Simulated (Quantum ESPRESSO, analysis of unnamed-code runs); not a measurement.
# SiC (F-43m):H_C (+1), modes by finite differences (Quantum ESPRESSO)

Aim: the highest vibrational modes at H_C in SiC (F-43m), charge +1, from forces under small displacements. Model: a cell of 54 host atoms with 1 C taken out and 1 H put in.

Calculated with Quantum ESPRESSO 7.5; Quantum ESPRESSO plane-wave DFT, PBE, PseudoDojo 0.4.1 SR PBE standard potentials; relaxation and finite-displacement force constants of a defect supercell.

### Step 1. Set-up

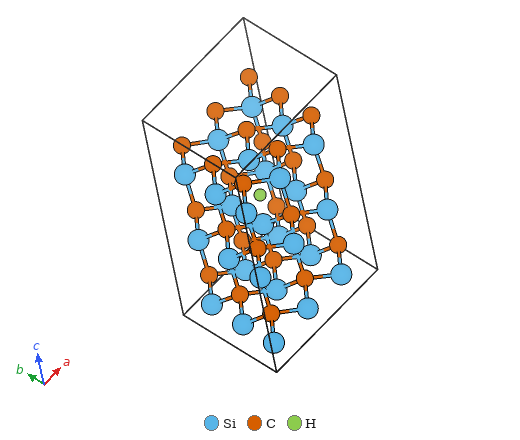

The starting structure, seen slightly off an axis (silicon blue, carbon orange, hydrogen green).

The cell holds 54 atoms: 27 Si, 26 C and 1 H. Cell: a = 9.290 Å, b = 9.290 Å, c = 9.290 Å, α = 60.0°, β = 60.0°, γ = 60.0°. It derives from SiC. Nearest the centre at fractional (0.417, 0.417, 0.417): H28 at 0.01 Å, Si33 at 1.87 Å, Si29 at 1.89 Å, Si27 at 1.89 Å, Si45 at 1.89 Å, C34 at 3.07 Å, C16 at 3.07 Å, C26 at 3.09 Å. The cell carries charge +1.

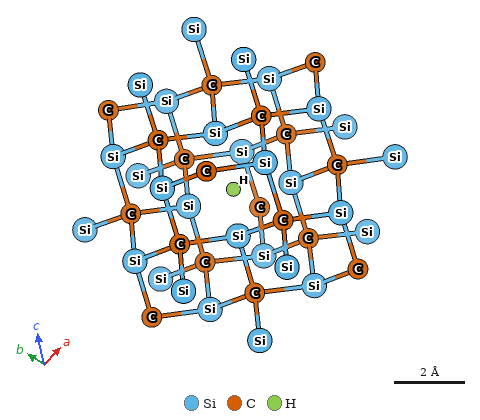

The atoms within 5 Å of the centre.

The host's cell was relaxed beforehand at this level; the supercell's shortest repeat is 9.3 Å, and it is sampled at the zone centre.

### Step 2. Relaxation

Harmonic modes want a structure without forces; the start is slightly displaced and has no symmetry.

Input file pw.in:

```
&CONTROL
  calculation = 'relax'
  prefix = 'pwscf'
  outdir = './tmp'
  pseudo_dir = './pseudo'
  tprnfor = .true.
  disk_io = 'low'
  nstep = 90
  forc_conv_thr = 0.00047
  etot_conv_thr = 0.0001
/
&SYSTEM
  ibrav = 0
  nat = 54
  ntyp = 3
  ecutwfc = 82
  nbnd = 114
  occupations = 'smearing'
  smearing = 'fd'
  degauss = 0.00073499
  tot_charge = 1
  nosym = .true.
/
&ELECTRONS
  conv_thr = 5d-08
  electron_maxstep = 100
  mixing_beta = 0.5
/
&IONS
  ion_dynamics = 'bfgs'
/
ATOMIC_SPECIES
Si    28.0850 Si.upf
C     12.0110 C.upf
H      1.0080 H.upf
CELL_PARAMETERS angstrom
   0.0000000000    6.5692129837    6.5692129837
   6.5692129837    0.0000000000    6.5692129837
   6.5692129837    6.5692129837    0.0000000000
ATOMIC_POSITIONS crystal
Si     0.0000266899   -0.0006526504    0.0006554593
C      0.0826988675    0.0817034947    0.0829296137
Si     0.0008994972   -0.0020233910    0.3354940549
C      0.0850084244    0.0824731505    0.4161100705
Si    -0.0012160522    0.0011492592    0.6657581081
C      0.0804823828    0.0851393739    0.7497815999
Si    -0.0014043349    0.3305322900   -0.0015401679
C      0.0824644039    0.4181549953    0.0813082026
Si    -0.0032657357    0.3308523539    0.3361722349
C      0.0840223439    0.4162363834    0.4158669101
Si     0.0000843291    0.3310146748    0.6654914460
C      0.0845460370    0.4136100556    0.7512097295
Si     0.0003805378    0.6649535482    0.0016388591
C      0.0836597969    0.7498191743    0.0832591012
Si     0.0030369157    0.6667324592    0.3304702746
C      0.0862171050    0.7473887587    0.4157451910
Si     0.0038864777    0.6645207164    0.6673478972
C      0.0854460233    0.7492041107    0.7480574588
Si     0.3342525931   -0.0010711440    0.0006400829
C      0.4167758268    0.0816813806    0.0865088649
Si     0.3327177599    0.0009061754    0.3328910002
C      0.4171366967    0.0824153137    0.4148738718
Si     0.3321036545   -0.0017924361    0.6705113209
C      0.4160377397    0.0794128117    0.7521060523
Si     0.3351861785    0.3343507292   -0.0020749880
C      0.4150852064    0.4174065286    0.0841676415
Si     0.3348697044    0.3308196193    0.3352757566
H      0.4172780401    0.4157795285    0.4168603875
Si     0.3322734982    0.3343668606    0.6651826648
C      0.4192500783    0.4155745033    0.7500792995
Si     0.3337359559    0.6654879933    0.0011235444
C      0.4161253420    0.7518734074    0.0838623287
Si     0.3332755287    0.6628696623    0.3341827398
C      0.4176153242    0.7469964671    0.4150227732
Si     0.3347592811    0.6633415800    0.6703663480
C      0.4181763918    0.7496160108    0.7489592898
Si     0.6674349536    0.0008357020   -0.0012385038
C      0.7481358900    0.0850166425    0.0828371702
Si     0.6657191418    0.0015408359    0.3318730707
C      0.7523093738    0.0814640714    0.4165768892
Si     0.6657545201    0.0006413154    0.6662292718
C      0.7514033400    0.0827584939    0.7460132284
Si     0.6680698931    0.3279431077    0.0005299013
C      0.7490601106    0.4193852876    0.0823426329
Si     0.6661887128    0.3366635666    0.3303021112
C      0.7479661624    0.4180750497    0.4185502468
Si     0.6669901088    0.3355183806    0.6641165826
C      0.7496556724    0.4151995983    0.7502274406
Si     0.6673578651    0.6688458334   -0.0036087286
C      0.7512939150    0.7487365101    0.0842449830
Si     0.6664468769    0.6656072369    0.3328071770
C      0.7492200577    0.7500951075    0.4165897328
Si     0.6692078230    0.6679023498    0.6622831756
C      0.7499480140    0.7508222297    0.7476450908
K_POINTS gamma
```

Started as:

```console
$ OMP_NUM_THREADS=1 mpirun -n 4 pw.x -in pw.in > pw.out
```

What it wrote:

```text
[shortened: banners, details of potentials and solvers, and blank lines are left out]
     gamma-point specific algorithms are used
     bravais-lattice index     =            0
     lattice parameter (alat)  =      17.5561  a.u.
     unit-cell volume          =    3826.1908 (a.u.)^3
     number of atoms/cell      =           54
     number of atomic types    =            3
     number of electrons       =       212.00
     number of Kohn-Sham states=          114
     kinetic-energy cutoff     =      82.0000  Ry
     charge density cutoff     =     328.0000  Ry
     scf convergence threshold =      5.0E-08
     mixing beta               =       0.5000
     number of iterations used =            8  plain     mixing
     energy convergence thresh.=      1.0E-04
     force convergence thresh. =      4.7E-04
     Exchange-correlation= PBE
                           (   1   4   3   4   0   0   0)
     nstep                     =           90
     crystal axes: (cart. coord. in units of alat)
               a(1) = (   0.000000   0.707107   0.707107 )
               a(2) = (   0.707107   0.000000   0.707107 )
               a(3) = (   0.707107   0.707107   0.000000 )
     PseudoPot. # 1 for Si read from file:
     Si.upf
     Pseudo is Norm-conserving + core correction, Zval =  4.0
     PseudoPot. # 2 for C  read from file:
     C.upf
     Pseudo is Norm-conserving + core correction, Zval =  4.0
     PseudoPot. # 3 for H  read from file:
     H.upf
     Pseudo is Norm-conserving, Zval =  1.0
     atomic species   valence    mass     pseudopotential
     Si                4.00    28.08500     Si( 1.00)
     C                 4.00    12.01100     C ( 1.00)
     H                 1.00     1.00800     H ( 1.00)
     No symmetry found
     site n.     atom                  positions (alat units)
         1        Si     tau(   1) = (   0.0000020   0.0004824  -0.0004426  )
         2        C      tau(   2) = (   0.1164132   0.1171170   0.1162500  )
         3        Si     tau(   3) = (   0.2357994   0.2378662  -0.0007947  )
         4        C      tau(   4) = (   0.3525516   0.3543443   0.1184274  )
[...]
number of k points=     1  Fermi-Dirac smearing, width (Ry)=  0.0007
                       cart. coord. in units 2pi/alat
        k(    1) = (   0.0000000   0.0000000   0.0000000), wk =   2.0000000
     Dense  grid:   191772 G-vectors     FFT dimensions: ( 108, 108, 108)
     starting charge     212.9823, renormalised to     212.0000
     Self-consistent Calculation
     iteration #  1     ecut=    82.00 Ry     beta= 0.50
     total energy              =    -539.89854638 Ry
     estimated scf accuracy    <      12.74166350 Ry
     iteration #  2     ecut=    82.00 Ry     beta= 0.50
     total energy              =    -542.63059566 Ry
     estimated scf accuracy    <       1.55452270 Ry
     iteration #  3     ecut=    82.00 Ry     beta= 0.50
     total energy              =    -542.94621428 Ry
     estimated scf accuracy    <       1.06426312 Ry
[...]
estimated scf accuracy    <       0.03113476 Ry
[... 390 further cycles ...]
     iteration #  5     ecut=    82.00 Ry     beta= 0.50
     total energy              =    -543.25025499 Ry
     estimated scf accuracy    <       0.00000002 Ry
     iteration #  6     ecut=    82.00 Ry     beta= 0.50
     total energy              =    -543.25025500 Ry
     estimated scf accuracy    <          2.3E-09 Ry
     iteration #  7     ecut=    82.00 Ry     beta= 0.50
     End of self-consistent calculation
          k = 0.0000 0.0000 0.0000 ( 23928 PWs)   bands (ev):
    -6.0599  -4.2844  -4.1522  -4.1398  -4.0633  -4.0501  -4.0400  -3.9202
    -3.6822  -3.3720  -3.3624  -3.3565  -3.3335  -3.3310  -2.7363  -1.7377
    -1.6327  -1.6158  -1.5512  -1.5487  -1.5126  -1.4458  -1.4334  -1.3819
    -1.3808  -1.3663   1.1549   1.8197   2.0781   2.1058   2.1458   2.1476
[...]
the Fermi energy is    10.7527 ev
!    total energy              =    -543.25025500 Ry
     estimated scf accuracy    <          2.5E-10 Ry
     smearing contrib. (-TS)   =      -0.00000000 Ry
     internal energy E=F+TS    =    -543.25025500 Ry
     The total energy is F=E-TS. E is the sum of the following terms:
     one-electron contribution =     128.96739498 Ry
     hartree contribution      =      70.17806292 Ry
     xc contribution           =    -199.64215381 Ry
     ewald contribution        =    -542.75355908 Ry
     convergence has been achieved in   7 iterations
     Forces acting on atoms (cartesian axes, Ry/au):
     atom    1 type  1   force =     0.00014583    0.00024843    0.00007122
     atom    2 type  2   force =     0.00017610    0.00015176    0.00000309
     atom    3 type  1   force =     0.00016741   -0.00012812   -0.00045442
     atom    4 type  2   force =    -0.00019191   -0.00017468    0.00003944
[...]
Total force =     0.002659     Total SCF correction =     0.000030
     Energy error            =      1.3E-05 Ry
     Gradient error          =      6.2E-04 Ry/Bohr
     number of scf cycles    =  42
     number of bfgs steps    =  41
     energy             old  =    -543.2502416906 Ry
     energy             new  =    -543.2502549957 Ry
     CASE: energy            _new < energy            _old
     new trust radius        =       0.0136291244 bohr
     new conv_thr            =       0.0000000005 Ry
ATOMIC_POSITIONS (crystal)
Si               0.0001954203       -0.0006875401       -0.0009490083
C                0.0839603760        0.0830501828        0.0826961049
Si               0.0012536600        0.0001025634        0.3326799818
C                0.0803446801        0.0792112417        0.4194342798
[...]
Self-consistent Calculation
     iteration #  1     ecut=    82.00 Ry     beta= 0.50
     total energy              =    -543.25026305 Ry
     estimated scf accuracy    <       0.00001696 Ry
     iteration #  2     ecut=    82.00 Ry     beta= 0.50
     total energy              =    -543.25026531 Ry
     estimated scf accuracy    <       0.00000292 Ry
     iteration #  3     ecut=    82.00 Ry     beta= 0.50
     total energy              =    -543.25026593 Ry
     estimated scf accuracy    <       0.00000075 Ry
[...]
estimated scf accuracy    <       0.00000008 Ry
     iteration #  5     ecut=    82.00 Ry     beta= 0.50
     total energy              =    -543.25026606 Ry
     estimated scf accuracy    <       0.00000002 Ry
     iteration #  6     ecut=    82.00 Ry     beta= 0.50
     total energy              =    -543.25026606 Ry
     estimated scf accuracy    <          1.6E-09 Ry
     iteration #  7     ecut=    82.00 Ry     beta= 0.50
     End of self-consistent calculation
          k = 0.0000 0.0000 0.0000 ( 23928 PWs)   bands (ev):
    -6.0600  -4.2848  -4.1529  -4.1401  -4.0631  -4.0504  -4.0396  -3.9202
    -3.6824  -3.3719  -3.3626  -3.3568  -3.3337  -3.3316  -2.7357  -1.7380
    -1.6331  -1.6161  -1.5511  -1.5485  -1.5121  -1.4460  -1.4338  -1.3822
    -1.3814  -1.3660   1.1557   1.8197   2.0779   2.1055   2.1457   2.1473
[...]
the Fermi energy is    10.7525 ev
!    total energy              =    -543.25026606 Ry
     estimated scf accuracy    <          2.5E-10 Ry
     smearing contrib. (-TS)   =      -0.00000000 Ry
     internal energy E=F+TS    =    -543.25026606 Ry
     The total energy is F=E-TS. E is the sum of the following terms:
     one-electron contribution =     128.95594070 Ry
     hartree contribution      =      70.18339158 Ry
     xc contribution           =    -199.64280513 Ry
     ewald contribution        =    -542.74679321 Ry
     convergence has been achieved in   7 iterations
     Forces acting on atoms (cartesian axes, Ry/au):
     atom    1 type  1   force =     0.00012402    0.00016058    0.00003695
     atom    2 type  2   force =     0.00015674    0.00023118   -0.00016959
     atom    3 type  1   force =     0.00012455   -0.00015330   -0.00017330
     atom    4 type  2   force =    -0.00018810   -0.00020786    0.00001450
[...]
Total force =     0.002461     Total SCF correction =     0.000031
     Energy error            =      1.1E-05 Ry
     Gradient error          =      4.6E-04 Ry/Bohr
     bfgs converged in  43 scf cycles and  42 bfgs steps
     (criteria: energy <  1.0E-04 Ry, force <  4.7E-04 Ry/Bohr)
     End of BFGS Geometry Optimization
     Final energy             =    -543.2502660596 Ry
Begin final coordinates
ATOMIC_POSITIONS (crystal)
Si               0.0001954203       -0.0006875401       -0.0009490083
C                0.0839603760        0.0830501828        0.0826961049
Si               0.0012536600        0.0001025634        0.3326799818
C                0.0803446801        0.0792112417        0.4194342798
[...]
End final coordinates
   JOB DONE.
```

It took 10 min on 4 MPI ranks of INTEL XEON PLATINUM 8581C at 2.30GHz (Emerald Rapids), shared host; peak memory 0.86 GiB.

The steps of the relaxation (22 of 43):

| step | energy less that of the first step (eV) |
| --- | --- |
| 0 | 0.0000 |
| 2 | -0.8814 |
| 4 | -1.1331 |
| 6 | -1.2713 |
| 8 | -1.3430 |
| 10 | -1.3729 |
| 12 | -1.4282 |
| 14 | -1.5095 |
| 16 | -1.6403 |
| 18 | -1.8487 |
| 20 | -2.0629 |
| 22 | -2.2068 |
| 24 | -2.2531 |
| 26 | -2.2749 |
| 28 | -2.2809 |
| 30 | -2.2844 |
| 32 | -2.2856 |
| 34 | -2.2860 |
| 36 | -2.2864 |
| 38 | -2.2866 |
| 40 | -2.2870 |
| 42 | -2.2873 |

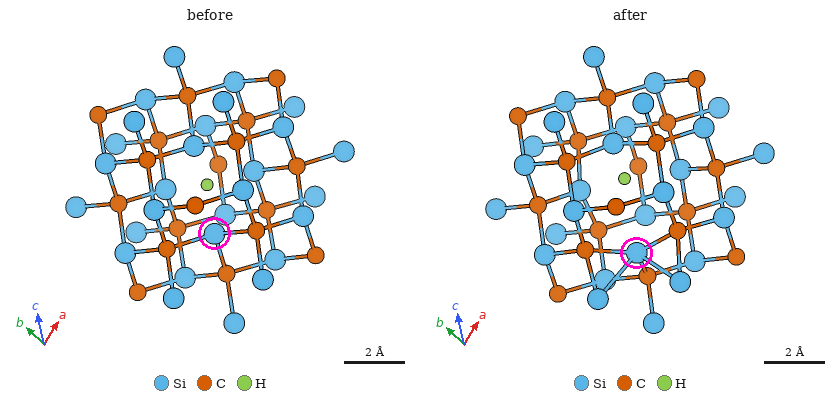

Before and after: the atoms that start within 5 Å of the centre. Si27, which moves most, is ringed if it is among them.

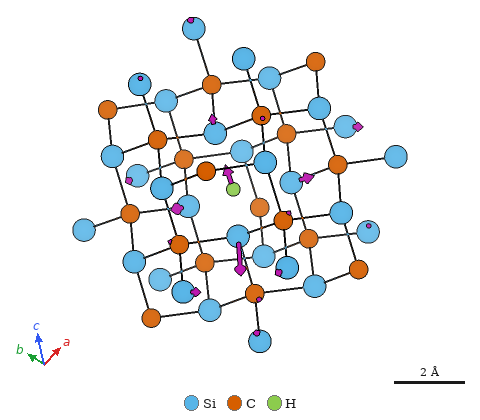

Displacements in the relaxation near the centre, exaggerated; the longest in the cell stands for 0.66 Å.

The atoms that moved most (Å):

| atom | dx | dy | dz | length |
| --- | --- | --- | --- | --- |
| Si27 | -0.378 | -0.398 | -0.371 | 0.663 |
| H28 | 0.219 | 0.191 | -0.099 | 0.307 |
| Si33 | 0.165 | -0.123 | 0.171 | 0.268 |
| Si45 | -0.130 | 0.178 | 0.132 | 0.257 |
| Si9 | -0.106 | 0.079 | 0.113 | 0.174 |
| Si29 | 0.096 | 0.114 | -0.067 | 0.164 |
| Si21 | 0.064 | -0.088 | 0.071 | 0.130 |
| Si25 | 0.046 | 0.047 | -0.081 | 0.104 |

First to last step the energy falls by 2.287 eV; the largest move, 0.66 Å, is that of Si27.

### Step 3. Displaced atoms

Forces at +u and −u give one row of force constants by a central difference; the threshold is tighter, since small differences of forces are read.

4 atoms, the light atom and those nearest to it (H28, Si29, Si33 and Si45) are moved by ±0.015 Å along x, y and z, one at a time: 24 runs. The first:

Input file pw.in:

```
&CONTROL
  calculation = 'scf'
  prefix = 'pwscf'
  outdir = './tmp'
  pseudo_dir = './pseudo'
  tprnfor = .true.
  disk_io = 'low'
/
&SYSTEM
  ibrav = 0
  nat = 54
  ntyp = 3
  ecutwfc = 82
  nbnd = 114
  occupations = 'smearing'
  smearing = 'fd'
  degauss = 0.00073499
  tot_charge = 1
  nosym = .true.
/
&ELECTRONS
  conv_thr = 1d-09
  electron_maxstep = 100
  mixing_beta = 0.5
  startingpot = 'file'
  startingwfc = 'file'
/
ATOMIC_SPECIES
Si    28.0850 Si.upf
C     12.0110 C.upf
H      1.0080 H.upf
CELL_PARAMETERS angstrom
   0.0000000000    6.5692129837    6.5692129837
   6.5692129837    0.0000000000    6.5692129837
   6.5692129837    6.5692129837    0.0000000000
ATOMIC_POSITIONS crystal
Si     0.0001954203   -0.0006875401   -0.0009490083
C      0.0839603760    0.0830501828    0.0826961049
[... 24 atom lines left out ...]
Si     0.3050527791    0.3041149297    0.3044835795
H      0.4064763232    0.4114986330    0.4567640818
Si     0.3285348245    0.3278649382    0.6862944857
[... 2 atom lines left out ...]
C      0.4177677135    0.7475481024    0.0830603740
Si     0.3243843345    0.6978551627    0.3243001731
[... 11 atom lines left out ...]
Si     0.6996921823    0.3232293152    0.3238971030
[... 8 atom lines left out ...]
C      0.7505459524    0.7498506914    0.7499735232
K_POINTS gamma
```

What it wrote:

```text
[shortened: banners, details of potentials and solvers, and blank lines are left out]
[banner, memory and clock lines left out]
     gamma-point specific algorithms are used
     bravais-lattice index     =            0
     lattice parameter (alat)  =      17.5561  a.u.
     unit-cell volume          =    3826.1908 (a.u.)^3
     number of atoms/cell      =           54
     number of atomic types    =            3
     number of electrons       =       212.00
     number of Kohn-Sham states=          114
     kinetic-energy cutoff     =      82.0000  Ry
     charge density cutoff     =     328.0000  Ry
     scf convergence threshold =      1.0E-09
     mixing beta               =       0.5000
     number of iterations used =            8  plain     mixing
     Exchange-correlation= PBE
                           (   1   4   3   4   0   0   0)
     crystal axes: (cart. coord. in units of alat)
               a(1) = (   0.000000   0.707107   0.707107 )
[...]
The initial density is read from file :
     ./tmp/pwscf.save/charge-density
     Self-consistent Calculation
     iteration #  1     ecut=    82.00 Ry     beta= 0.50
     total energy              =    -543.25014170 Ry
     estimated scf accuracy    <       0.00049371 Ry
     iteration #  2     ecut=    82.00 Ry     beta= 0.50
[...]
total energy              =    -543.25023556 Ry
     estimated scf accuracy    <          1.3E-09 Ry
     iteration #  9     ecut=    82.00 Ry     beta= 0.50
[...]
k = 0.0000 0.0000 0.0000 ( 23928 PWs)   bands (ev):
    -6.0602  -4.2854  -4.1531  -4.1400  -4.0634  -4.0505  -4.0395  -3.9203
[...]
the Fermi energy is    10.7528 ev
!    total energy              =    -543.25023556 Ry
     estimated scf accuracy    <          1.4E-10 Ry
[...]
convergence has been achieved in   9 iterations
     Forces acting on atoms (cartesian axes, Ry/au):
     atom    1 type  1   force =     0.00011574    0.00016123    0.00004122
[...]
Total force =     0.003515     Total SCF correction =     0.000020
```

The job ended after 14 s (4 MPI ranks; peak memory 0.88 GiB; 57 s of CPU time).

Force on H28 when it is itself moved (eV/Å):

| move | Fx | Fy | Fz |
| --- | --- | --- | --- |
| −x | 0.0205 | 0.0147 | -0.0082 |
| +x | -0.0441 | -0.0171 | -0.0095 |
| −y | 0.0042 | 0.0304 | -0.0075 |
| +y | -0.0276 | -0.0330 | -0.0102 |
| −z | -0.0111 | 0.0001 | 0.0135 |
| +z | -0.0124 | -0.0026 | -0.0316 |

The 24 runs took 6.1 min together.

### Step 4. The modes

The force constants among the moved atoms are symmetrised, corrected on the diagonal by the sum over all atoms, weighted by the masses and diagonalised.

Frequencies (cm⁻¹): 238, 282, 386, 478, 507, 509, 524, 537, 546, 587, 650, 934.

The highest, neighbours within 1.3 cm⁻¹ together:

| mode (cm⁻¹) | modes | mostly on | share |
| --- | --- | --- | --- |
| 934 | 1 | H28 | 0.99 |
| 650 | 1 | H28 | 0.92 |
| 587 | 1 | H28 | 0.67 |
| 546 | 1 | 2 Si atoms | 0.98 |
| 537 | 1 | 2 Si atoms | 1.00 |
| 524 | 1 | 2 Si atoms | 1.00 |
| 509 | 1 | Si29 | 0.91 |
| 507 | 1 | 3 Si atoms | 0.97 |

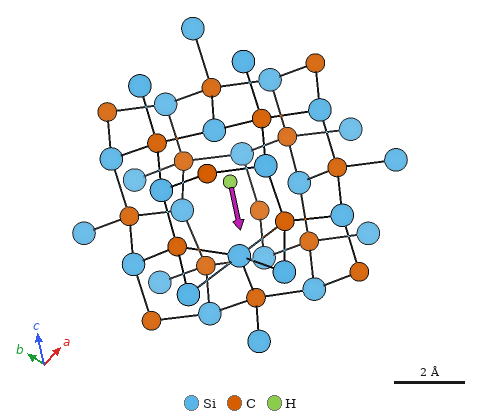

Displacements in the mode at 934 cm⁻¹; arrows are exaggerated.

With one mass changed (modes that lie mostly on that atom and can be followed):

| atom | new mass (u) | mode (cm⁻¹) | with the new mass (cm⁻¹) | old over new |
| --- | --- | --- | --- | --- |
| H28 | 2.014 | 934 | 667 | 1.401 |

### Step 5. Summary of results

```yaml
atoms_displaced: 4
highest_modes: 934, 650, 587, 546 cm⁻¹
highest_mode_lies_on: H28, share 0.99
```

In words: The highest mode lies at 934 cm⁻¹, with a share of 0.99 on H28. In the relaxed cell the nearest neighbours of H28 are Si29 at 1.75 Å, Si33 at 2.20 Å and Si45 at 2.23 Å. A mass of 2.01 u on H28 moves the 934 cm⁻¹ mode to 667 cm⁻¹, a ratio of 1.401 against 1.414 for the atom alone on a fixed wall. The host's spectrum isn't part of this session; modes inside it are discrete here only because the other atoms are held. The runs told in this session's steps took 16 min of wall time together, on 4 MPI ranks. Limits: harmonic modes at zero temperature, one cell at the zone centre, and PBE's own bond lengths, which move frequencies by a few per cent; hydrogen in a bridge or a short hydrogen bond is strongly anharmonic, and modes on the outer displaced atoms depend on the cut.

[Logs are printed without paths, hosts, clocks, repeated set-up lines and the standing remarks that a program may print on its own settings, such as how far it seeks lower states.]

[Hosts, paths, dates, database ids (printed as entryN), source tags and the programs' standing remarks are cut or masked in the printed files.]
